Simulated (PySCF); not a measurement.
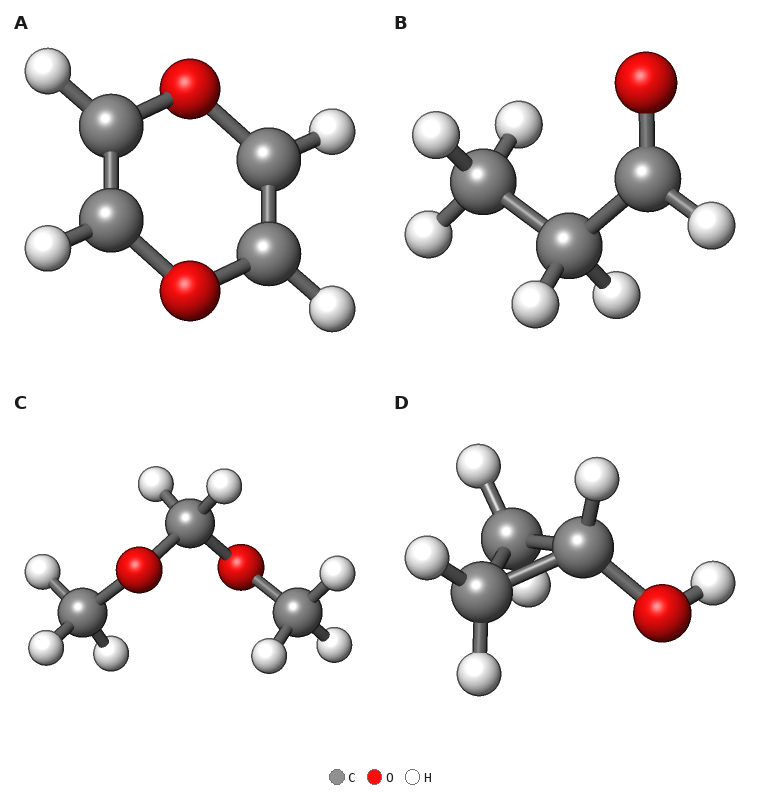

Figure drawn from computed geometries.

```xyz
10
charge 0, multiplicity 1
O     0.9173   -1.2422   -0.7520
C     0.3507   -0.4889    0.2628
C    -1.0562   -0.0533    0.0542
C     0.0550    0.9640    0.0294
H     1.8560   -1.0299   -0.7853
H     0.6351   -0.7843    1.2836
H    -1.7451   -0.0699    0.9024
H    -1.4996   -0.3264   -0.9067
H     0.3347    1.3633   -0.9494
H     0.1519    1.6675    0.8609
```

### Which picture belongs to the input above?

D. The file holds C3H6O, `OC1CC1`.

Time and hardware: 4 timed runs behind this (inputs of 10 to 13 atoms) needed 19 to 37 s of wall time each, on one thread (processor not recorded).
